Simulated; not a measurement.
**Simulated STM of Rh(111)-c(4x2)-Bi surface alloy**

What would an STM show on Rh(111)-c(4x2)-Bi surface alloy at several biases?

Main program and level: unnamed code; plane-wave DFT, LDA, built-in PAW, in the first sound run; inputs show where later runs differ.

## Step 1: Starting point

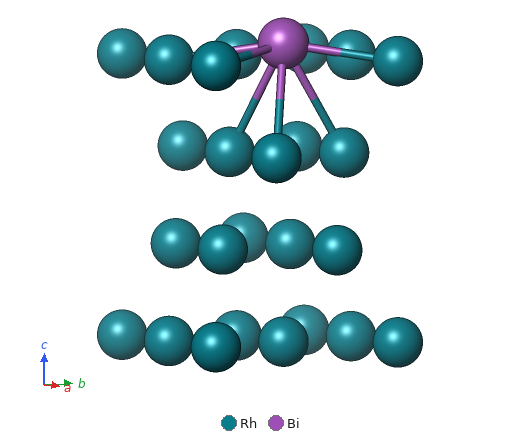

The starting structure, seen from the side, with the c axis up (rhodium blue, bismuth purple). Bonds to atoms that aren't drawn are left out. Some periodic images of atoms are drawn too.

The cell holds 16 atoms: 15 Rh and 1 Bi. Cell: a = 5.374 Å, b = 4.654 Å, c = 23.978 Å, α = 90.0°, β = 90.0°, γ = 90.0°. Vacuum lies along c.

## Step 2: Relaxing the slab

The structure is relaxed first, because levels and dipoles at a surface follow the positions of the outer atoms.

input.yaml

```yaml
crystal:
  lattice:
    - [5.374011537, 0.0, 0.0]
    - [0.0, 4.6540305113, 0.0]
    - [0.0, 0.0, 23.9777930688]
  atoms:
    - { symbol: Rh, position: [0.0, 0.0, 0.3544946766] }
    - { symbol: Rh, position: [0.25, 0.5, 0.3544946766] }
    - { symbol: Rh, position: [0.5, 0.0, 0.3544946766] }
    - { symbol: Rh, position: [0.75, 0.5, 0.3544946766] }
    - { symbol: Rh, position: [0.0, 0.66666667, 0.4459931317] }
    - { symbol: Rh, position: [0.25, 0.16666667, 0.4459931317] }
    - { symbol: Rh, position: [0.5, 0.66666667, 0.4459931317] }
    - { symbol: Rh, position: [0.75, 0.16666667, 0.4459931317] }
    - { symbol: Rh, position: [0.0, 0.33333333, 0.5374915869] }
    - { symbol: Rh, position: [0.25, 0.83333333, 0.5374915869] }
    - { symbol: Rh, position: [0.5, 0.33333333, 0.5374915869] }
    - { symbol: Rh, position: [0.75, 0.83333333, 0.5374915869] }
    - { symbol: Rh, position: [0.0, 0.0, 0.628990042] }
    - { symbol: Rh, position: [0.25, 0.5, 0.628990042] }
    - { symbol: Rh, position: [0.5, 0.0, 0.628990042] }
    - { symbol: Bi, position: [0.75, 0.5, 0.6455053234] }
kpoints:
  mp_grid: { grid: [5, 6, 1] }
hamiltonian:
  xc: lda
scf:
  occupations: { method: fermi_dirac, width: 0.1 }
  convergence: { dr2_threshold: 1.0e-08 }
efield:
  axis: 3
  dipole_correction: true
  ramp_position: 0.97
  ramp_width: 0.06
relax:
  f_tol: 0.015
  max_steps: 90
  constraints: [{ sites: [0, 1, 2, 3, 4, 5, 6, 7] }]
output:
  write_potential: true
  write_density: true
  volumetric_format: npy
```

Run with:

```sh
$ dft run input.yaml --threads 4 --pin off --max-ram 6144MiB --backend cpu --events-out ev --progress --plain --runs-dir out
```

Numbers of over 12 decimals in the logs are rounded to 6 here.

Output:

```text
Engine: dft, aarch64-unknown-linux-gnu
Pseudopotentials: kind: paw
Pseudopotential: Rh, paw, valence charge 17, recommended cutoff 420 eV (normal), Rh.paw
Pseudopotential: Bi, paw, valence charge 15, recommended cutoff 420 eV (normal), Bi.paw
Functional definition: SPW92
  exchange = slater_x
  correlation = pw_c
Crystal: 16 atoms, lattice volume = 599.704 Å³
Basis set: ecut = 420 eV, 11667 PW (Γ)
Bands: 162, of which v1, the nominal top of the filled ones, is band 135 counted from 1 (134 counted from 0)
Symmetry: 2 space group operations
Space group: Pm (ITA 6), of the structure as read, at distance tolerance 8.4e-5 Å
k-points: 12 of 30 (time reversal used)
Non-local potential: Rh, projectors of the file, l = 0: 3, l = 1: 2, l = 2: 2, l = 3: 1
Non-local potential: Bi, projectors of the file, l = 0: 2, l = 1: 2, l = 2: 2, l = 3: 2
PAW form: soft (Blöchl's): semilocal exchange-correlation on the pseudo side does not see the compensation charge
PAW frozen core: Rh, regenerated for the run's functional, and the local potential with it (the file was generated under x = pbe(κ = 0.804, μ = 0.219515), c = pbe(β = 0.066725))
PAW frozen core: Bi, regenerated for the run's functional, and the local potential with it (the file was generated under x = pbe(κ = 0.804, μ = 0.219515), c = pbe(β = 0.066725))
PAW one-centre angular grid: Rh, 590 points (default); XC on 64 Gauss nodes
PAW one-centre angular grid: Bi, 590 points (default); XC on 64 Gauss nodes
Initial density: superposition of atomic densities (neutral atoms: chi_scale 0, normalization atom), corrected by the library's trained network
Initial wavefunctions: pseudopotential atomic-orbital guess
Functional: x = slater, c = lda
SCF iter   1: F=—  HF=-106259.325839 eV  |F-HF|=—  |Δ(HF+E_count)|=         —  Δρ=1.74e-2  dr2=2.27e1  ethr=1.77e-3  p=0.167 e·Å  D=5.04e-2 V/Å  ΔV_dip=-1.21 eV  dr2_dipole=9.68e0  V_vac-E_F(+/−)=4.13/5.34 eV  ⟨swp⟩=8.2  Hψ=9176  notcnv=0  defer=42
efield: sawtooth ramp at fractional position 0.9700 (set: `efield.ramp_position`, or a place that a band, a saddle search or an elastic batch's reference lends), width 0.0600; the density the first Hamiltonian is built on has a dipole p = 0.167 e·Å; the dipole correction subtracts the counter field D = 5.04e-2 V/Å, which shifts the + side's vacuum level by -1.21 eV against the − side's; the planar-averaged density in the ramp window peaks in size at 1.1e-5 e/Å³
preconditioner: auto → LDOS  [metal: Δε(μ)=0.010 eV  Ē_g=6.907 eV  σ=0.100 eV  W_gap=0.02  n_scr=136 (ndim 8)  ℏωp=18.6 eV  f_vac=0.571  D(μ)=25.02/eV (n_scr^D=196)  β→1.0]
SCF iter   2: F=—  HF=-106259.095767 eV  |F-HF|=—  |Δ(HF+E_count)|=   2.30e-1  Δρ=7.86e-3  dr2=3.47e-1  ethr=1.77e-3  p=0.107 e·Å  D=3.23e-2 V/Å  ΔV_dip=-0.78 eV  dr2_dipole=3.65e-2  V_vac-E_F(+/−)=4.76/5.54 eV  ⟨swp⟩=2.2  Hψ=2382  notcnv=0  defer=58
SCF iter   3: F=—  HF=-106259.042549 eV  |F-HF|=—  |Δ(HF+E_count)|=   5.32e-2  Δρ=2.89e-3  dr2=4.79e-2  ethr=1.28e-4  p=0.111 e·Å  D=3.35e-2 V/Å  ΔV_dip=-0.80 eV  dr2_dipole=1.44e-4  V_vac-E_F(+/−)=4.73/5.53 eV  ⟨swp⟩=3.3  Hψ=4558  notcnv=0  defer=58
SCF iter   4: F=—  HF=-106259.031691 eV  |F-HF|=—  |Δ(HF+E_count)|=   1.09e-2  Δρ=5.95e-4  dr2=6.90e-3  ethr=1.78e-5  p=0.107 e·Å  D=3.24e-2 V/Å  ΔV_dip=-0.78 eV  dr2_dipole=3.54e-4  V_vac-E_F(+/−)=4.75/5.52 eV  ⟨swp⟩=2.1  Hψ=3353  notcnv=0  defer=55
SCF iter   5: F=—  HF=-106259.031491 eV  |F-HF|=—  |Δ(HF+E_count)|=   2.01e-4  Δρ=2.76e-4  dr2=9.30e-4  ethr=2.55e-6  p=0.106 e·Å  D=3.21e-2 V/Å  ΔV_dip=-0.77 eV  dr2_dipole=2.71e-5  V_vac-E_F(+/−)=4.76/5.53 eV  ⟨swp⟩=2.0  Hψ=2693  notcnv=0  defer=55
SCF iter   6: F=—  HF=-106259.031665 eV  |F-HF|=—  |Δ(HF+E_count)|=   1.75e-4  Δρ=9.35e-5  dr2=1.31e-4  ethr=3.45e-7  p=0.105 e·Å  D=3.16e-2 V/Å  ΔV_dip=-0.76 eV  dr2_dipole=9.03e-6  V_vac-E_F(+/−)=4.78/5.54 eV  ⟨swp⟩=1.9  Hψ=2549  notcnv=0  defer=55
SCF iter   7: F=—  HF=-106259.031680 eV  |F-HF|=—  |Δ(HF+E_count)|=   1.50e-5  Δρ=3.69e-5  dr2=1.36e-5  ethr=4.83e-8  p=0.104 e·Å  D=3.15e-2 V/Å  ΔV_dip=-0.76 eV  dr2_dipole=1.59e-6  V_vac-E_F(+/−)=4.78/5.54 eV  ⟨swp⟩=1.5  Hψ=2096  notcnv=0  defer=55
SCF iter   8: F=—  HF=-106259.033021 eV  |F-HF|=—  |Δ(HF+E_count)|=   1.34e-3  Δρ=1.40e-5  dr2=1.25e-6  ethr=5.05e-9  p=0.104 e·Å  D=3.15e-2 V/Å  ΔV_dip=-0.76 eV  dr2_dipole=4.28e-8  V_vac-E_F(+/−)=4.78/5.54 eV  ⟨swp⟩=2.2  Hψ=2853  notcnv=0  defer=58
SCF iter   9: F=—  HF=-106259.033024 eV  |F-HF|=—  |Δ(HF+E_count)|=   3.66e-6  Δρ=6.27e-6  dr2=4.58e-7  ethr=4.65e-10  p=0.104 e·Å  D=3.15e-2 V/Å  ΔV_dip=-0.76 eV  dr2_dipole=5.66e-9  V_vac-E_F(+/−)=4.78/5.54 eV  ⟨swp⟩=2.9  Hψ=3817  notcnv=0  defer=58
SCF iter  10: F=—  HF=-106259.033025 eV  |F-HF|=—  |Δ(HF+E_count)|=   1.79e-7  Δρ=2.26e-6  dr2=5.43e-8  ethr=1.70e-10  p=0.104 e·Å  D=3.15e-2 V/Å  ΔV_dip=-0.76 eV  dr2_dipole=1.93e-10  V_vac-E_F(+/−)=4.78/5.54 eV  ⟨swp⟩=2.2  Hψ=2759  notcnv=0  defer=58
SCF iter  11: F=—  HF=-106259.033025 eV  |F-HF|=—  |Δ(HF+E_count)|=   4.80e-8  Δρ=9.50e-7  dr2=1.05e-8  ethr=3.70e-12  p=0.104 e·Å  D=3.15e-2 V/Å  ΔV_dip=-0.76 eV  dr2_dipole=5.94e-11  V_vac-E_F(+/−)=4.78/5.54 eV  ⟨swp⟩=10.8  Hψ=15030  notcnv=0
SCF iter  12: F=-106259.033025 eV  HF=-106259.033025 eV  |F-HF|=1.80e-9  |Δ(HF+E_count)|=   2.02e-9  Δρ=3.40e-7  dr2=1.17e-9  ethr=3.70e-12  p=0.104 e·Å  D=3.15e-2 V/Å  ΔV_dip=-0.76 eV  dr2_dipole=6.18e-11  V_vac-E_F(+/−)=4.78/5.54 eV  ⟨swp⟩=9.7  Hψ=13122  notcnv=0
SCF 1 converged in 12 iterations: F = -106259.033025 eV  dr2 = 1.17e-9
  greatest PAW one-centre occupation: 1.000 electrons in one spin orbital (limit 2), on the Rh atom at site 9 (counted from 0), in its partial waves of l = 0
relax step   1: F+E_penalty+E_count = -106259.03302470 eV  Δ(F+E_penalty+E_count) = +0.000e0 eV  max|allowed force component| = 9.838e-1 eV/Å  Δτ_max = 0.0000 Å  (12 SCF iters, accepted)
Initial density: handed on by an earlier stage of this run
Initial wavefunctions: those handed on with the density
SCF iter   1: F=—  HF=-106259.465601 eV  |F-HF|=—  |Δ(HF+E_count)|=         —  Δρ=1.73e-2  dr2=9.34e0  ethr=3.10e-3  p=0.104 e·Å  D=3.15e-2 V/Å  ΔV_dip=-0.76 eV  dr2_dipole=3.29e0  V_vac-E_F(+/−)=4.75/5.50 eV  ⟨swp⟩=5.4  Hψ=4802  notcnv=0  defer=31
[...]
SCF 3 converged in 10 iterations: F = -106259.279437 eV  dr2 = 1.21e-9
relax step   3: F+E_penalty+E_count = -106259.27943745 eV  Δ(F+E_penalty+E_count) = -2.033e-2 eV  max|allowed force component| = 1.002e-1 eV/Å  Δτ_max = 0.1097 Å  (10 SCF iters, accepted)
[...]
relax step   4: F+E_penalty+E_count = -106259.28104932 eV  Δ(F+E_penalty+E_count) = -1.612e-3 eV  max|allowed force component| = 2.039e-2 eV/Å  Δτ_max = 0.0175 Å  (8 SCF iters, accepted)
SCF iter   1: F=—  HF=-106259.279914 eV  |F-HF|=—  |Δ(HF+E_count)|=         —  Δρ=2.57e-4  dr2=1.08e-3  ethr=8.82e-7  p=0.125 e·Å  D=3.77e-2 V/Å  ΔV_dip=-0.90 eV  dr2_dipole=3.21e-4  V_vac-E_F(+/−)=4.62/5.53 eV  ⟨swp⟩=2.9  Hψ=3965  notcnv=0  defer=61
efield: sawtooth ramp at fractional position 0.9700 (set: `efield.ramp_position`, or a place that a band, a saddle search or an elastic batch's reference lends), width 0.0600; the density the first Hamiltonian is built on has a dipole p = 0.125 e·Å; the dipole correction subtracts the counter field D = 3.77e-2 V/Å, which shifts the + side's vacuum level by -0.90 eV against the − side's; the planar-averaged density in the ramp window peaks in size at 1.5e-6 e/Å³
preconditioner: auto → LDOS  [metal: Δε(μ)=0.008 eV  Ē_g=6.966 eV  σ=0.100 eV  W_gap=0.02  n_scr=136 (ndim 8)  ℏωp=18.6 eV  f_vac=0.572  D(μ)=24.74/eV (n_scr^D=196)  β→1.0]
SCF iter   2: F=—  HF=-106259.279878 eV  |F-HF|=—  |Δ(HF+E_count)|=   3.56e-5  Δρ=8.83e-5  dr2=5.26e-5  ethr=4.01e-7  p=0.125 e·Å  D=3.78e-2 V/Å  ΔV_dip=-0.91 eV  dr2_dipole=4.36e-6  V_vac-E_F(+/−)=4.62/5.53 eV  ⟨swp⟩=1.5  Hψ=2364  notcnv=0  defer=61
SCF iter   3: F=—  HF=-106259.279886 eV  |F-HF|=—  |Δ(HF+E_count)|=   7.55e-6  Δρ=5.13e-5  dr2=1.66e-5  ethr=1.95e-8  p=0.126 e·Å  D=3.79e-2 V/Å  ΔV_dip=-0.91 eV  dr2_dipole=1.22e-6  V_vac-E_F(+/−)=4.62/5.53 eV  ⟨swp⟩=2.6  Hψ=3572  notcnv=0  defer=61
SCF iter   4: F=—  HF=-106259.281193 eV  |F-HF|=—  |Δ(HF+E_count)|=   1.31e-3  Δρ=9.40e-6  dr2=1.29e-6  ethr=6.16e-9  p=0.126 e·Å  D=3.79e-2 V/Å  ΔV_dip=-0.91 eV  dr2_dipole=1.97e-8  V_vac-E_F(+/−)=4.62/5.53 eV  ⟨swp⟩=2.5  Hψ=3406  notcnv=0  defer=61
SCF iter   5: F=—  HF=-106259.281194 eV  |F-HF|=—  |Δ(HF+E_count)|=   9.70e-8  Δρ=3.55e-6  dr2=1.57e-7  ethr=4.77e-10  p=0.126 e·Å  D=3.79e-2 V/Å  ΔV_dip=-0.91 eV  dr2_dipole=6.49e-9  V_vac-E_F(+/−)=4.62/5.53 eV  ⟨swp⟩=2.8  Hψ=3224  notcnv=0  defer=61
SCF iter   6: F=—  HF=-106259.281194 eV  |F-HF|=—  |Δ(HF+E_count)|=   9.57e-8  Δρ=1.43e-6  dr2=1.63e-8  ethr=5.83e-11  p=0.126 e·Å  D=3.79e-2 V/Å  ΔV_dip=-0.91 eV  dr2_dipole=1.77e-10  V_vac-E_F(+/−)=4.62/5.53 eV  ⟨swp⟩=2.1  Hψ=2763  notcnv=0  defer=61
SCF iter   7: F=-106259.281194 eV  HF=-106259.281194 eV  |F-HF|=0.00e0  |Δ(HF+E_count)|=   3.07e-9  Δρ=5.12e-7  dr2=2.23e-9  ethr=3.70e-12  p=0.126 e·Å  D=3.79e-2 V/Å  ΔV_dip=-0.91 eV  dr2_dipole=3.28e-13  V_vac-E_F(+/−)=4.62/5.53 eV  ⟨swp⟩=10.8  Hψ=14753  notcnv=0
SCF 5 converged in 7 iterations: F = -106259.281194 eV  dr2 = 2.23e-9
relax step   5: F+E_penalty+E_count = -106259.28119368 eV  Δ(F+E_penalty+E_count) = -1.444e-4 eV  max|allowed force component| = 6.883e-3 eV/Å  Δτ_max = 0.0067 Å  (7 SCF iters, accepted)
NSCF: frozen V_eff on 12 k-points
the band table was solved once a step of the walk had ended and its energy, with any forces and stress, was formed, with the checks that follow a solve (8528 applications of the Hamiltonian). They found nothing against the state; the energy, forces and stress were not computed again (output.eigenvalues in the input reference)
WARN: The output density's exchange-correlation potential varies sharply where the density is thin. Do not read a vacuum level from v_tot or v_xc, or from such a field of the output density. On a cell that repeats whose density bears no net charge and no dipole along the vacuum's axis use v_es (v_loc + v_h of the components); under efield.dipole_correction with no amplitude use v_es + v_field, which holds any externa [...]
SCF converged after 7 iterations
Free energy (F): -106259.281194 eV
Harris-Foulkes:  -106259.281194 eV  (|F-HF|=0.00e0)
Internal energy: -106258.471846 eV  (E = F + TS)
E sigma→0 (E₀):  -106258.876520 eV
Entropy (-TS):   -0.809347 eV (-50.584 meV/atom)
Fermi energy:    5.095539 eV
Dipole field:    D = 0.037887 V/Å  (p = 0.125565 e·Å, saw-weighted, corrected)
Work function:   Φ+ = 4.6182 eV   Φ− = 5.5267 eV
Levels:          The Fermi level and band energies are counted from a zero that moves with the ramp; work functions are not
--- Per-component energies (eV) ---
  E_band       = -5812.635404
  E_kinetic    = 8905.441222
  E_local      = -461582.939328  (includes V_loc(G=0)·N_el)
  E_nonlocal   = 5983.237918
  E_hartree    = 224798.496550
  E_xc         = -3451.605504
  E_vxc        = -4306.620984  (∫ρ·V_xc dr)
  E_paw        = -62318.140572  (= ΣΔE_a)
  E_vpaw       = -4411.246152  (= ΣTr[D̂ρ^β])
  E_aug_tail   = 0.010657  (compensation charges beyond the density's cutoff)
  E_efield     = 0.002379  (sawtooth field / dipole correction)
  E_vefield    = 2.488887  (∫n·V_field dr)
  E_ewald      = 181397.692485
  E_core_change = 9.332348  (= ΣΔE_core)
  E_smearing   = -0.809347  (= −TS)
  E_closure    = -0.000000  (closes the sum)
  Σ components = -106259.281194   (vs F -106259.281194, Δ=0.00e0)
--- Forces (eV/Å), atoms counted from 1 ---
  atom   1  Rh     0.01274850     0.01336043     0.68897305
  atom   2  Rh     0.00000000    -0.00593786     0.65498288
  atom   3  Rh    -0.01274850     0.01336043     0.68897305
  atom   4  Rh     0.00000000    -0.02132426     0.76044215
  atom   5  Rh    -0.04220822    -0.03496634    -0.60416552
  atom   6  Rh    -0.00000000     0.04443553    -0.89776119
  atom   7  Rh     0.04220822    -0.03496634    -0.60416552
  atom   8  Rh    -0.00000000     0.02063082    -0.68442669
  atom   9  Rh     0.00014943     0.00089826     0.00178119
  atom  10  Rh     0.00000000     0.00159008     0.00151545
  atom  11  Rh    -0.00014943     0.00089826     0.00178119
  atom  12  Rh     0.00000000     0.00001360     0.00057497
  atom  13  Rh    -0.00073193     0.00082882    -0.00236577
  atom  14  Rh     0.00000000    -0.00079091    -0.00688316
  atom  15  Rh     0.00073193     0.00082882    -0.00236577
  atom  16  Bi    -0.00000000     0.00090418     0.00320888
  max |Σ_I F_I| component: 2.36e-4 eV/Å
--- Band table (eV; the first three rows and the last of 12) ---
  k-point 0: bands = [... 131 lower, 4.9062, 5.0484, 5.2395, 5.3224, 5.4056, 5.5356, 5.5883, 5.6608, ... 23 higher]
  k-point 1: bands = [... 131 lower, 4.8791, 4.9097, 5.1781, 5.2699, 5.3190, 5.3654, 5.4506, 5.4786, ... 23 higher]
  k-point 2: bands = [... 131 lower, 4.9734, 5.0588, 5.1217, 5.2286, 5.2604, 5.3197, 5.3794, 5.4527, ... 23 higher]
  k-point 11: bands = [... 131 lower, 4.8121, 4.9960, 5.0375, 5.1031, 5.1438, 5.1857, 5.3045, 5.3290, ... 23 higher]
--- Relaxed structure (5 steps of the walk, 5 accepted, 0 SCFs on fresh bases) ---
  F+E_penalty+E_count = -106259.28119368 eV   max|allowed force component| = 6.883e-3 eV/Å
  atoms:
    - { symbol: Rh, position: [0.0, 0.0, 0.354495] }
    - { symbol: Rh, position: [0.25, 0.500000, 0.354495] }
    - { symbol: Rh, position: [0.5, 0.0, 0.354495] }
    - { symbol: Rh, position: [0.75, 0.500000, 0.354495] }
    - { symbol: Rh, position: [0.0, 0.66666667, 0.445993] }
    - { symbol: Rh, position: [0.25, 0.166667, 0.445993] }
    - { symbol: Rh, position: [0.5, 0.66666667, 0.445993] }
    - { symbol: Rh, position: [0.75, 0.166667, 0.445993] }
    - { symbol: Rh, position: [-0.00173355, 0.331835, 0.534047] }
    - { symbol: Rh, position: [0.25, 0.834799, 0.533731] }
    - { symbol: Rh, position: [0.501734, 0.331835, 0.534047] }
    - { symbol: Rh, position: [0.75, 0.829393, 0.535050] }
    - { symbol: Rh, position: [0.00912073, 0.00160488, 0.622699] }
    - { symbol: Rh, position: [0.25, 0.506087, 0.623308] }
    - { symbol: Rh, position: [0.490879, 0.00160488, 0.622699] }
    - { symbol: Bi, position: [0.75, 0.503056, 0.649165] }
```

Elapsed: 2.9 min, on 4 threads of Arm Neoverse V2, shared host; peak memory 2.3 GiB; 11 min of CPU time.

Step by step:

```csv
step,energy less that of the first step (eV),largest force component (eV/Å)
1,0.0000,0.9838
2,-0.2261,0.2263
3,-0.2464,0.1002
4,-0.2480,0.0204
5,-0.2482,0.0069
```

Forces are held to the 2 operations that the run works with; a distortion that breaks them can't arise in this run.

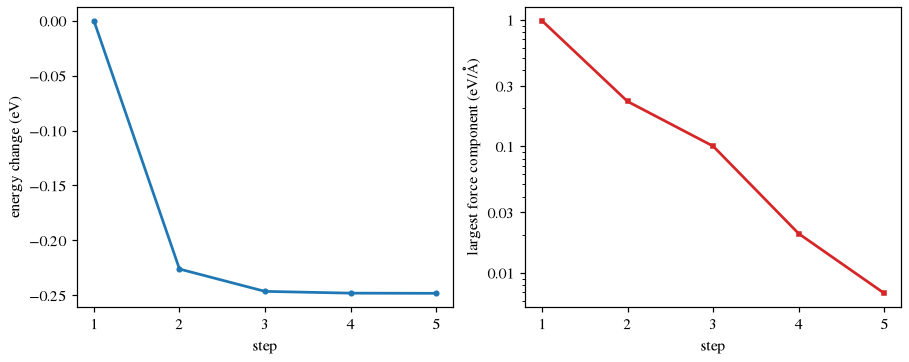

Energy and largest force along the relaxation.

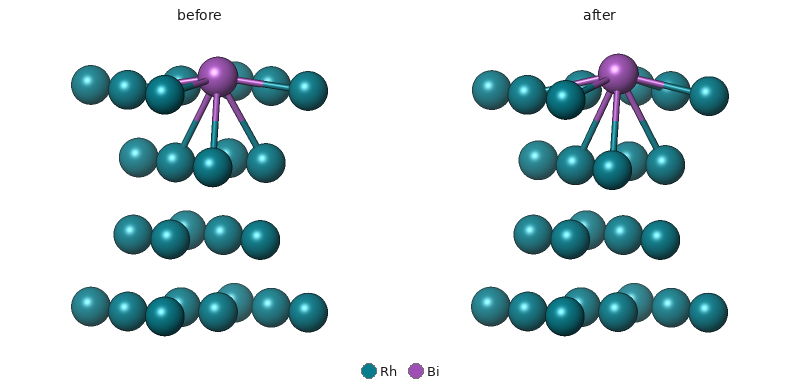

Before and after, at one scale. Bonds to atoms that aren't drawn are left out.

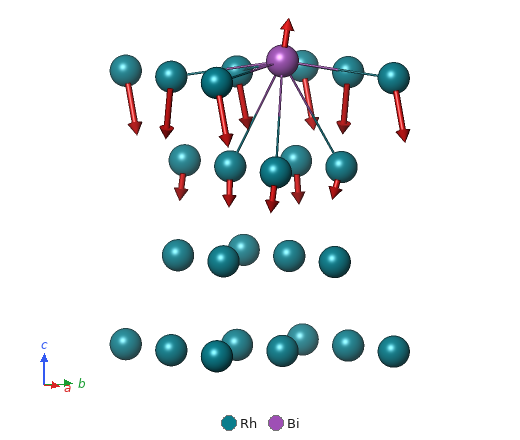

Displacements in the relaxation, exaggerated; the longest in the cell stands for 0.16 Å. Bonds to atoms that aren't drawn are left out. Some periodic images of atoms are drawn too.

The atoms that moved most (Å):

```csv
atom,dx,dy,dz,length
Rh15,-0.049,0.007,-0.151,0.159
Rh13,0.049,0.007,-0.151,0.159
Rh14,0.000,0.028,-0.136,0.139
Rh10,0.000,0.007,-0.090,0.090
Bi16,0.000,0.014,0.088,0.089
Rh11,0.009,-0.007,-0.083,0.083
Rh9,-0.009,-0.007,-0.083,0.083
Rh12,0.000,-0.018,-0.059,0.061
```

This step gave:

- energy at zero smearing: -106258.8765 eV
- work function, upper face: 4.618 eV
- work function, lower face: 5.527 eV
- dipole along the normal: 0.1256 e·Å
- step between the vacuum levels: -0.9085 eV

The relaxation took 5 steps and lowered the energy by 0.25 eV; the largest force on the free atoms ends at 0.0069 eV/Å.

The work function of the upper face is 4.62 eV.

(Continued in part 2 of 3.)

[Logs are printed without paths, hosts, clocks, repeated set-up lines and the standing remarks that a program may print on its own settings, such as how far it seeks lower states.]

[Hosts, paths, dates, database ids (printed as entryN), source tags and the programs' standing remarks are cut or masked in the printed files.]
